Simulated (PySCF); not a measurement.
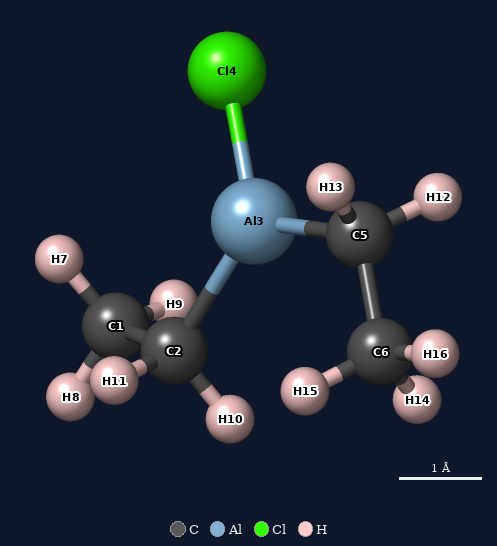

Fig. 1: The input geometry (ball-and-stick view, seen at a tilt; atoms are numbered from 1 in the order of the input). Sticks mark near contacts.

Run report: C4H10AlCl, geometry relaxation

C4H10AlCl (aluminum, chlorodiethyl-), computed with PBE0-D3(BJ)/ma-def2-SVP geometry optimisation, gas phase (PySCF 2.14.0).

## The input
```
{"job": {"xc": "PBE0", "basis": "ma-def2-SVP", "d3": "d3bj", "grid": 1, "kind": "geom"}, "charge": 0, "multiplicity": 1}
C      2.673277    -0.562502     0.556492
C      1.382897    -0.315129    -0.240796
Al    -0.084279     0.517728     0.860872
Cl     0.338568     1.287207     2.696162
C     -1.975856     0.642666     0.197129
C     -2.224281    -0.035713    -1.156728
H      3.039390     0.364585     0.997803
H      3.458319    -0.968370    -0.082430
H      2.496141    -1.267608     1.368148
H      1.045420    -1.262600    -0.680136
H      1.621693     0.320966    -1.104275
H     -2.668239     0.221507     0.941646
H     -2.266895     1.701474     0.121051
H     -2.038356    -1.105999    -1.090120
H     -1.560432     0.368540    -1.918982
H     -3.252565     0.111137    -1.488657
```

The first line tells a small driver script what to run in PySCF; the rest is the geometry in Å.

Command:
```bash
OMP_NUM_THREADS=1 python <driver script> task.json out
```

## What the program printed
```
step   0  E = -860.37236778  max force = 0.046345
step   1  E = -860.37860571  max force = 0.005522
step   2  E = -860.37902966  max force = 0.002012
step   3  E = -860.37905116  max force = 0.000665
step   4  E = -860.37906572  max force = 0.000771
step   5  E = -860.37906045  max force = 0.001354
step   6  E = -860.37905913  max force = 0.001076
step   7  E = -860.37906338  max force = 0.000633
step   8  E = -860.37906420  max force = 0.000667
step   9  E = -860.37906514  max force = 0.000494
step  10  E = -860.37906603  max force = 0.000359
optimisation converged
```

## Trajectory as extended XYZ (Å, eV, eV/Å), 7 of the 11 frames kept, from step=0 to step=10
```
16
Properties=species:S:1:pos:R:3:forces:R:3 step=0 energy=-23411.92462
C     2.6733   -0.5625    0.5565   -0.5812   0.1506  -0.3521
C     1.3829   -0.3151   -0.2408    0.0001   0.2497   0.8389
Al   -0.0843    0.5177    0.8609   -0.6966  -0.8975  -2.3831
Cl    0.3386    1.2872    2.6962    0.4389   0.6305   1.5747
C    -1.9759    0.6427    0.1971    0.4595  -0.1770  -0.0646
C    -2.2243   -0.0357   -1.1567    0.2188   0.3087   0.6465
H     3.0394    0.3646    0.9978    0.2278   0.2529   0.2007
H     3.4583   -0.9684   -0.0824    0.3436  -0.1654  -0.1512
H     2.4961   -1.2676    1.3681    0.0655  -0.2481   0.3336
H     1.0454   -1.2626   -0.6801   -0.2789  -0.1642  -0.0890
H     1.6217    0.3210   -1.1043   -0.1454   0.2402  -0.1831
H    -2.6682    0.2215    0.9416   -0.0070  -0.0185   0.2375
H    -2.2669    1.7015    0.1211    0.0616   0.2206   0.1172
H    -2.0384   -1.1060   -1.0901    0.0366  -0.4679  -0.1097
H    -1.5604    0.3685   -1.9190    0.2066   0.0902  -0.4216
H    -3.2526    0.1111   -1.4887   -0.3499  -0.0047  -0.1947
16
Properties=species:S:1:pos:R:3:forces:R:3 step=2 energy=-23412.10590
C     2.6642   -0.6065    0.6915    0.0296  -0.0045   0.0284
C     1.3772   -0.3727   -0.0928   -0.0422   0.0076  -0.1035
Al   -0.1340    0.4839    0.8015    0.0266   0.0135   0.0656
Cl    0.1854    1.3320    2.7419    0.0026  -0.0097  -0.0434
C    -1.9329    0.6762    0.0655   -0.0559  -0.0126   0.0066
C    -2.1977    0.0155   -1.2886    0.0228   0.0005   0.0056
H     3.0574    0.3275    1.1215    0.0084   0.0011  -0.0010
H     3.4575   -1.0376    0.0588    0.0094  -0.0031   0.0149
H     2.5084   -1.2976    1.5345    0.0020   0.0008   0.0053
H     1.0067   -1.3202   -0.5307   -0.0085   0.0123   0.0245
H     1.5802    0.2595   -0.9817    0.0015  -0.0061   0.0169
H    -2.6338    0.2914    0.8304   -0.0025  -0.0016  -0.0102
H    -2.1582    1.7584    0.0213    0.0123   0.0013  -0.0032
H    -2.0299   -1.0734   -1.2578   -0.0022   0.0000   0.0020
H    -1.5402    0.4132   -2.0787   -0.0007   0.0026  -0.0010
H    -3.2351    0.1692   -1.6281   -0.0032  -0.0020  -0.0074
16
Properties=species:S:1:pos:R:3:forces:R:3 step=3 energy=-23412.10649
C     2.6629   -0.6038    0.6921   -0.0102   0.0003   0.0085
C     1.3742   -0.3728   -0.0949    0.0135   0.0087  -0.0342
Al   -0.1344    0.4848    0.8032   -0.0045   0.0145   0.0337
Cl    0.1877    1.3400    2.7385    0.0067  -0.0037  -0.0281
C    -1.9359    0.6726    0.0672   -0.0202  -0.0131   0.0127
C    -2.1930    0.0143   -1.2893    0.0156   0.0023   0.0007
H     3.0574    0.3320    1.1171    0.0002   0.0030  -0.0040
H     3.4576   -1.0398    0.0646    0.0004  -0.0038   0.0003
H     2.5058   -1.2895    1.5394   -0.0019   0.0021   0.0034
H     1.0012   -1.3216   -0.5260   -0.0049  -0.0052   0.0132
H     1.5761    0.2555   -0.9861    0.0059  -0.0015   0.0064
H    -2.6381    0.2851    0.8292   -0.0049  -0.0030  -0.0080
H    -2.1621    1.7546    0.0233    0.0070   0.0051   0.0001
H    -2.0218   -1.0741   -1.2605   -0.0004  -0.0034   0.0009
H    -1.5333    0.4164   -2.0753    0.0004  -0.0011  -0.0023
H    -3.2291    0.1652   -1.6339   -0.0027  -0.0014  -0.0033
16
Properties=species:S:1:pos:R:3:forces:R:3 step=5 energy=-23412.10674
C     2.6522   -0.5866    0.7000   -0.0190   0.0002  -0.0141
C     1.3647   -0.3726   -0.0965    0.0221  -0.0029   0.0696
Al   -0.1398    0.4937    0.8042   -0.0219  -0.0039  -0.0452
Cl    0.2068    1.3887    2.7120    0.0053   0.0232   0.0171
C    -1.9477    0.6532    0.0721    0.0378   0.0046   0.0047
C    -2.1713    0.0045   -1.2950   -0.0111   0.0027  -0.0098
H     3.0509    0.3599    1.0967   -0.0020   0.0015  -0.0024
H     3.4467   -1.0462    0.0893   -0.0052  -0.0018  -0.0058
H     2.4896   -1.2450    1.5679    0.0001   0.0049   0.0018
H     0.9873   -1.3329   -0.4964    0.0033  -0.0097  -0.0170
H     1.5665    0.2335   -1.0014    0.0016  -0.0009  -0.0116
H    -2.6536    0.2485    0.8208   -0.0032  -0.0045  -0.0022
H    -2.1850    1.7330    0.0325   -0.0121  -0.0004   0.0068
H    -1.9808   -1.0809   -1.2756    0.0016  -0.0030   0.0028
H    -1.5070    0.4280   -2.0659    0.0011  -0.0076  -0.0001
H    -3.2043    0.1401   -1.6562    0.0017  -0.0023   0.0052
16
Properties=species:S:1:pos:R:3:forces:R:3 step=7 energy=-23412.10682
C     2.6514   -0.5769    0.7082    0.0210  -0.0044   0.0006
C     1.3654   -0.3711   -0.0889   -0.0326  -0.0187   0.0086
Al   -0.1430    0.5024    0.7986    0.0199  -0.0039  -0.0111
Cl    0.2057    1.4245    2.6944   -0.0031   0.0193  -0.0053
C    -1.9502    0.6449    0.0677   -0.0008   0.0090  -0.0140
C    -2.1679   -0.0061   -1.2996   -0.0053   0.0007   0.0007
H     3.0516    0.3734    1.0938    0.0028   0.0028  -0.0006
H     3.4434   -1.0441    0.0997    0.0021   0.0010   0.0082
H     2.4901   -1.2257    1.5834   -0.0001   0.0021   0.0034
H     0.9904   -1.3366   -0.4808    0.0031   0.0127  -0.0042
H     1.5680    0.2248   -1.0011   -0.0029  -0.0028   0.0032
H    -2.6540    0.2334    0.8150    0.0061  -0.0045   0.0005
H    -2.1988    1.7224    0.0285   -0.0077  -0.0050   0.0050
H    -1.9672   -1.0896   -1.2798   -0.0016  -0.0005   0.0041
H    -1.5074    0.4226   -2.0709   -0.0005  -0.0037   0.0009
H    -3.2022    0.1204   -1.6598   -0.0004  -0.0041  -0.0002
16
Properties=species:S:1:pos:R:3:forces:R:3 step=8 energy=-23412.10684
C     2.6523   -0.5754    0.7099    0.0225  -0.0036   0.0034
C     1.3662   -0.3709   -0.0872   -0.0343  -0.0207  -0.0005
Al   -0.1431    0.5036    0.7972    0.0231  -0.0009  -0.0018
Cl    0.2036    1.4305    2.6915   -0.0035   0.0169  -0.0118
C    -1.9502    0.6438    0.0663   -0.0059   0.0080  -0.0165
C    -2.1687   -0.0081   -1.3005   -0.0031   0.0006   0.0026
H     3.0524    0.3754    1.0942    0.0027   0.0026  -0.0007
H     3.4441   -1.0432    0.1016    0.0026   0.0012   0.0091
H     2.4913   -1.2232    1.5859   -0.0002   0.0021   0.0032
H     0.9920   -1.3370   -0.4785    0.0023   0.0138  -0.0022
H     1.5688    0.2238   -1.0004   -0.0025  -0.0027   0.0052
H    -2.6531    0.2319    0.8143    0.0066  -0.0046   0.0009
H    -2.2004    1.7209    0.0268   -0.0065  -0.0044   0.0052
H    -1.9671   -1.0915   -1.2803   -0.0019  -0.0008   0.0042
H    -1.5094    0.4208   -2.0727   -0.0008  -0.0033   0.0007
H    -3.2035    0.1174   -1.6595   -0.0010  -0.0042  -0.0011
16
Properties=species:S:1:pos:R:3:forces:R:3 step=10 energy=-23412.10689
C     2.6537   -0.5748    0.7109    0.0097  -0.0005   0.0006
C     1.3672   -0.3711   -0.0867   -0.0170  -0.0184   0.0095
Al   -0.1426    0.5037    0.7961    0.0149   0.0018  -0.0011
Cl    0.2009    1.4337    2.6895   -0.0011   0.0162  -0.0130
C    -1.9502    0.6432    0.0654   -0.0023   0.0060  -0.0152
C    -2.1702   -0.0089   -1.3010   -0.0025   0.0003   0.0017
H     3.0535    0.3764    1.0949    0.0009   0.0024  -0.0011
H     3.4460   -1.0427    0.1035    0.0016   0.0002   0.0055
H     2.4925   -1.2221    1.5873   -0.0007   0.0028   0.0027
H     0.9933   -1.3372   -0.4776    0.0002   0.0062  -0.0037
H     1.5696    0.2230   -1.0002   -0.0004  -0.0006   0.0031
H    -2.6521    0.2311    0.8142    0.0058  -0.0046   0.0011
H    -2.2008    1.7200    0.0260   -0.0063  -0.0019   0.0065
H    -1.9684   -1.0922   -1.2810   -0.0013  -0.0022   0.0039
H    -1.5118    0.4201   -2.0739   -0.0008  -0.0037   0.0000
H    -3.2054    0.1164   -1.6589   -0.0007  -0.0040  -0.0006
```

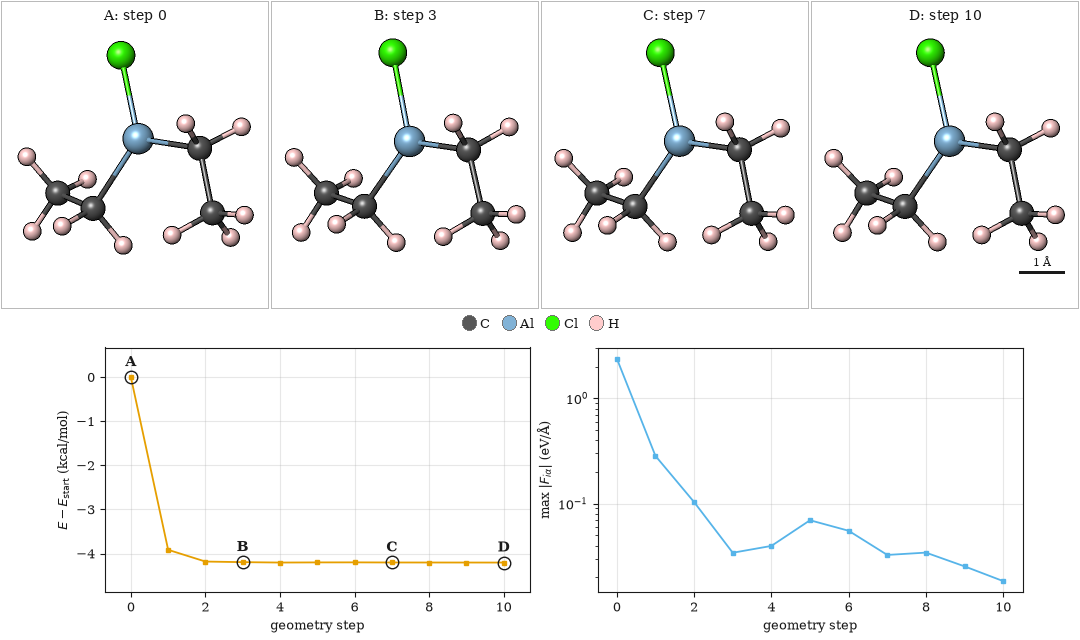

Fig. 2: Frames of the relaxation (ball-and-stick view, seen at a tilt) above the curves, on which the letters mark them (steps are counted from 0).

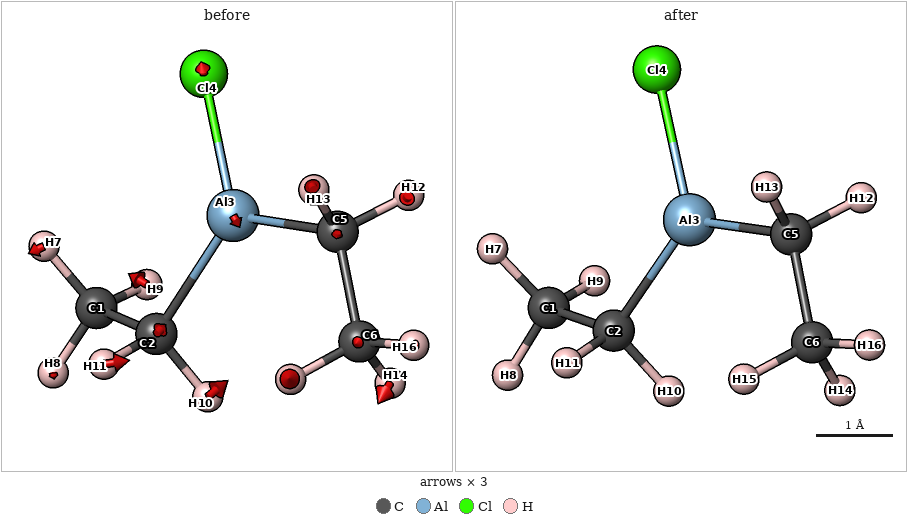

Fig. 3: Before (left) and after (right) the relaxation, at one scale (ball-and-stick view, seen at a tilt). The red arrows give the displacements, magnified 3 times. The energy falls by 4.20 kcal/mol in 10 geometry steps. The largest force component goes from 2.4 to 0.018 eV/Å. The largest moves after the best rigid fit, 0.13 Å, are those of H10 and H14. Largest moves by element: H 0.13 Å, C 0.08 Å, Cl 0.07 Å, Al 0.07 Å. Among the contacts that change: Al3–Cl4 2.035 → 2.137 Å, C2–Al3 2.015 → 1.956 Å, Al3–C5 2.009 → 1.955 Å, C1–H7 1.090 → 1.101 Å. Among the angles that change: C1–C2–Al3 113.2° → 118.3°, Al3–C2–H11 110.4° → 105.9°, Al3–C2–H10 110.6° → 106.8°. (Atoms are counted from 1 in the order of the input.)

## Summary

```tsv
quantity	value
outcome	converged
total energy	−860.379066 hartree
dipole moment	2.43 D
point group	C1
hardware	1 CPU thread, shared host
wall time	2.3 min
peak memory	0.65 GiB
```

Hardware: one thread of Arm Neoverse V1. The machine was shared with other jobs.
